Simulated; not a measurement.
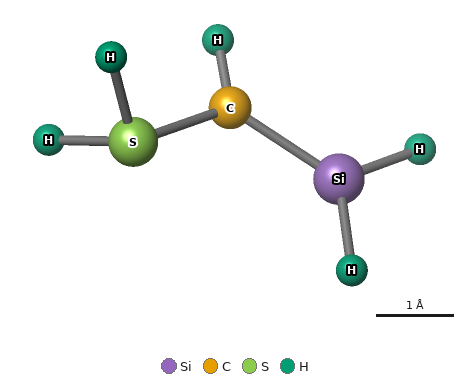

The input geometry (ball-and-stick view, seen at a tilt). Bond lengths as drawn: C–H 1.07 Å, C–S 1.72 Å, C–Si 1.71 Å, H–S 1.34 Å and H–Si 1.46 Å.

**Nudged elastic band, with input and output: CH₅SSi (charge +1)**

CH₅SSi, charge +1, SMILES [SiH2]=C[SH2+], computed with RHF/def2-TZVP.

One setting was made poor on purpose. It belongs to a series of runs on one base structure; here: band between the two ends.

### Input
```yaml
crystal:
  periodic: [false, false, false]
  atoms:
    - { symbol: Si, position_ang: [-0.825089, 0.950193, -0.933035] }
    - { symbol: C, position_ang: [0.127699, 0.290234, 0.326838] }
    - { symbol: S, position_ang: [0.559574, -1.377, 0.326764] }
    - { symbol: H, position_ang: [-1.290964, 0.113863, -2.033285] }
    - { symbol: H, position_ang: [-1.181777, 2.361655, -0.917886] }
    - { symbol: H, position_ang: [0.488086, 0.874954, 1.151758] }
    - { symbol: H, position_ang: [1.87924, -1.395037, 0.531983] }
    - { symbol: H, position_ang: [0.243231, -1.818862, 1.546864] }
total_charge: 1
basis:
  gaussian: { orbitals: def2-TZVP }
hamiltonian:
  xc: hf
neb:
  order_check: false
  images: 3
  f_tol: 0.05
  max_iterations: 60
  initial_path: idpp
  climbing: false
  final_atoms:
    - { symbol: Si, position_ang: [-0.73646282, 0.8482674, -0.82690999] }
    - { symbol: C, position_ang: [0.22085115, 0.45947502, 0.53379507] }
    - { symbol: S, position_ang: [0.90478884, -1.06589802, 0.99522496] }
    - { symbol: H, position_ang: [-1.09445861, -0.16648616, -1.81387821] }
    - { symbol: H, position_ang: [-1.21195904, 2.21021106, -1.0224819] }
    - { symbol: H, position_ang: [0.48535992, 1.20867979, 1.25610242] }
    - { symbol: H, position_ang: [-0.09220027, -1.95141829, 0.96348095] }
    - { symbol: H, position_ang: [1.52408081, -1.5428308, -0.08533231] }
```

Launched with:
```bash
dft run input.yaml --threads 2 --pin off --max-ram 3072MiB --backend cpu --events-out ev --progress --plain --runs-dir out
```

### Log
```
Engine: dft, x86_64-unknown-linux-gnu
Functional definition: HF
  exchange = exact_x
  correlation = 0
1083 factors; their error is unknown
mean field evaluation 1: about -19776.5419 eV, gradient 4.1e1 eV
mean field evaluation 2: about -19779.5259 eV, gradient 2.5e1 eV
mean field evaluation 4: about -19781.2473 eV, gradient 8.1e-1 eV
mean field evaluation 8: about -19781.5155 eV, gradient 4.3e-1 eV
mean field -19781.51568100 eV, -726.9572928839 hartree, gradient 1.3e-5 eV, S^2 0.000000; 0 other end points of the search recorded, 0 dependent functions left out
the calculation of the forces begins
reference -19781.51568100 eV, -726.9572928839 hartree; 20, 20 occupied and 115, 115 virtual orbitals, 1083 factors
1083 factors; their error is unknown
mean field evaluation 16: about -19779.3142 eV, gradient 2.5e1 eV
mean field -19781.34731700 eV, -726.9511056209 hartree, gradient 1.1e-5 eV, S^2 0.000000; 0 other end points of the search recorded, 0 dependent functions left out
[... from here on the field's lines of each further geometry are left out, up to the last ...]
NEB iter   1: max|band force component| = 1.220e0 eV/Å  barrier→ = 0.4658 eV  barrier← = 0.2975 eV  Δτ_max = 0.1652 Å  (165 SCF iters)
NEB iter   2: max|band force component| = 6.257e-1 eV/Å  barrier→ = 0.3358 eV  barrier← = 0.1674 eV  Δτ_max = 0.0368 Å  (90 SCF iters)
NEB iter   3: max|band force component| = 3.006e-1 eV/Å  barrier→ = 0.3259 eV  barrier← = 0.1576 eV  Δτ_max = 0.0217 Å  (93 SCF iters)
NEB iter   4: max|band force component| = 8.578e-2 eV/Å  barrier→ = 0.3227 eV  barrier← = 0.1544 eV  Δτ_max = 0.0090 Å  (93 SCF iters)
the calculation of the forces begins
reference -19781.32084505 eV, -726.9501327947 hartree; 20, 20 occupied and 115, 115 virtual orbitals, 1083 factors
1083 factors; their error is unknown
mean field evaluation 192: about -19780.9237 eV, gradient 8.5e-1 eV
mean field -19781.19339607 eV, -726.9454491312 hartree, gradient 2.4e-5 eV, S^2 0.000000; 1 other end points of the search recorded, 0 dependent functions left out
the calculation of the forces begins
reference -19781.19339607 eV, -726.9454491312 hartree; 20, 20 occupied and 115, 115 virtual orbitals, 1083 factors
NEB iter   5: max|band force component| = 2.135e-2 eV/Å  barrier→ = 0.3223 eV  barrier← = 0.1539 eV  Δτ_max = 0.0000 Å  (264 SCF iters)
```

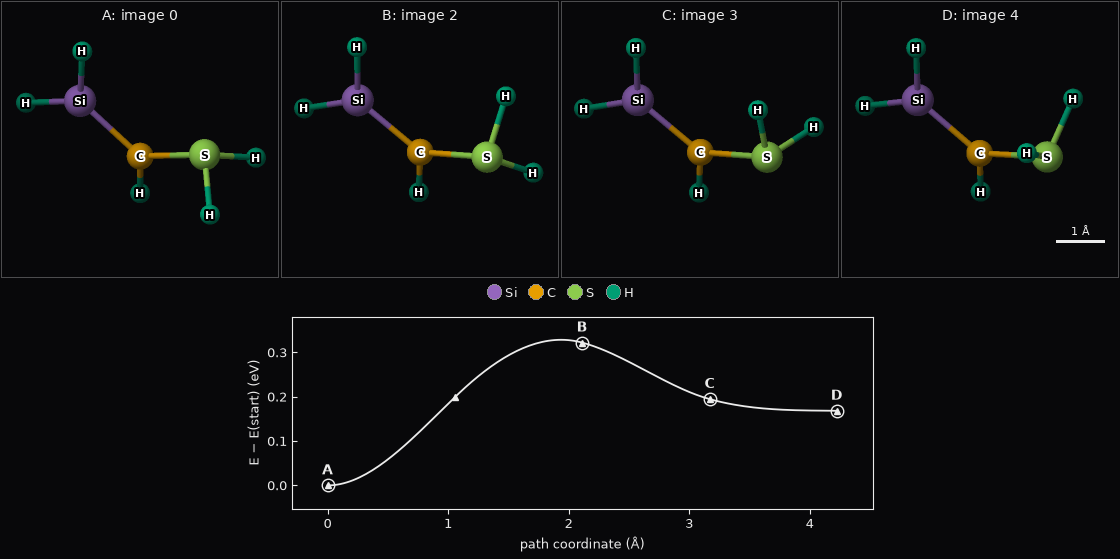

Images of the last band (counted from 0; ball-and-stick, seen at a tilt) above the energy along the path; the line is a cubic interpolation that uses the forces. The highest image is number 2, 0.322 eV above the start and 0.154 eV above the end; the end lies 0.168 eV above the start. The path is 4.23 Å long. The band converged in 5 iterations.

```
Total energy: -19781.19339607 eV, -726.9454491312 hartree
Atom 0 at    -1.200048     0.810337    -0.380069 Å, force     0.000448    -0.023418     0.006093 eV/Å
Atom 1 at     0.402091     0.392544     0.013883 Å, force     0.005934     0.025500    -0.002938 eV/Å
Atom 2 at     1.195081    -1.162932    -0.140085 Å, force     0.014620     0.017743     0.005345 eV/Å
Atom 3 at    -2.169327    -0.196516    -0.801416 Å, force    -0.005725    -0.005429     0.027192 eV/Å
Atom 4 at    -1.617047     2.200550    -0.278977 Å, force    -0.002919     0.002269    -0.007158 eV/Å
Atom 5 at     1.113779     1.154083     0.278273 Å, force     0.018035    -0.005515    -0.020005 eV/Å
Atom 6 at     1.973909    -1.180724     0.944503 Å, force    -0.022686    -0.008747     0.034936 eV/Å
Atom 7 at     0.301562    -2.017341     0.363888 Å, force    -0.007706    -0.002403    -0.043464 eV/Å
Dipole moment:     0.003714    -0.284525     0.200903 e Å
this run last wrote the band of iteration 5 to [file]
```

### The last band as extended XYZ (Å, eV, eV/Å)
```
8
Properties=species:S:1:pos:R:3:forces:R:3 image=0 energy=-19781.51568
Si   -0.8251    0.9502   -0.9330    0.0015   0.0000   0.0031
C     0.1277    0.2902    0.3268    0.0005   0.0025   0.0018
S     0.5596   -1.3770    0.3268    0.0000   0.0006   0.0000
H    -1.2910    0.1139   -2.0333   -0.0010  -0.0008  -0.0020
H    -1.1818    2.3617   -0.9179   -0.0004   0.0001  -0.0012
H     0.4881    0.8750    1.1518   -0.0006  -0.0016  -0.0013
H     1.8792   -1.3950    0.5320   -0.0004  -0.0006   0.0001
H     0.2432   -1.8189    1.5469    0.0005  -0.0003  -0.0004
8
Properties=species:S:1:pos:R:3:forces:R:3 image=1 energy=-19781.31662
Si   -1.0677    0.8808   -0.7024    0.0068  -0.0016  -0.0274
C     0.3184    0.3468    0.1394   -0.0184  -0.0028   0.0140
S     0.9150   -1.2865    0.0707   -0.0739  -0.0242  -0.0072
H    -1.8748   -0.0578   -1.4749    0.0281   0.0313  -0.0817
H    -1.4985    2.2662   -0.5943   -0.0027   0.0120   0.0024
H     0.8854    1.0019    0.7726   -0.0521  -0.0374   0.0825
H     2.0507   -1.1935    0.7595    0.0870   0.0037  -0.1433
H     0.2714   -1.9580    1.0294    0.0253   0.0190   0.1607
8
Properties=species:S:1:pos:R:3:forces:R:3 image=2 energy=-19781.19340
Si   -1.2000    0.8103   -0.3801    0.0004  -0.0234   0.0061
C     0.4021    0.3925    0.0139    0.0059   0.0255  -0.0029
S     1.1951   -1.1629   -0.1401    0.0146   0.0177   0.0053
H    -2.1693   -0.1965   -0.8014   -0.0057  -0.0054   0.0272
H    -1.6170    2.2005   -0.2790   -0.0029   0.0023  -0.0072
H     1.1138    1.1541    0.2783    0.0180  -0.0055  -0.0200
H     1.9739   -1.1807    0.9445   -0.0227  -0.0087   0.0349
H     0.3016   -2.0173    0.3639   -0.0077  -0.0024  -0.0435
8
Properties=species:S:1:pos:R:3:forces:R:3 image=3 energy=-19781.32084
Si   -1.1897    0.7732   -0.0398    0.0014  -0.0098   0.0020
C     0.4850    0.4665   -0.1195    0.0186   0.0259  -0.0093
S     1.3198   -1.0498   -0.2551    0.0014   0.0210   0.0223
H    -2.1633   -0.3141   -0.0104    0.0118  -0.0143   0.0317
H    -1.6670    2.1480   -0.0459   -0.0127  -0.0032  -0.0050
H     1.1801    1.2807   -0.2213    0.0156  -0.0112  -0.0229
H     1.7000   -1.3592    0.9905   -0.0307  -0.0164   0.0269
H     0.3351   -1.9454   -0.2986   -0.0055   0.0079  -0.0457
8
Properties=species:S:1:pos:R:3:forces:R:3 image=4 energy=-19781.34732
Si   -0.7539    0.8421   -0.8175   -0.0017  -0.0015  -0.0021
C     0.2280    0.4624    0.5282    0.0016  -0.0083  -0.0010
S     0.9259   -1.0584    0.9837    0.0003   0.0121   0.0031
H    -1.1245   -0.1779   -1.7943   -0.0012   0.0005   0.0011
H    -1.2382    2.2013   -1.0101    0.0016   0.0012  -0.0012
H     0.5017    1.2155    1.2431    0.0007  -0.0002   0.0046
H    -0.0678   -1.9480    0.9723   -0.0059  -0.0031   0.0014
H     1.5287   -1.5370   -0.1054    0.0047  -0.0005  -0.0059
```

### Key numbers

| quantity | value |
| --- | --- |
| outcome | converged |
| highest image above the start | 0.322 eV |
| highest image above the end | 0.154 eV |
| hardware | 2 threads of Intel Xeon (Sapphire Rapids), 16 GiB of memory available, shared host |
| wall time | 21 s (CPU time 40 s) |
| peak memory | 0.3 GiB |

### Remarks

A deliberately poor setting: few images. Whether the highest image is a saddle point, and of what order, was not checked.
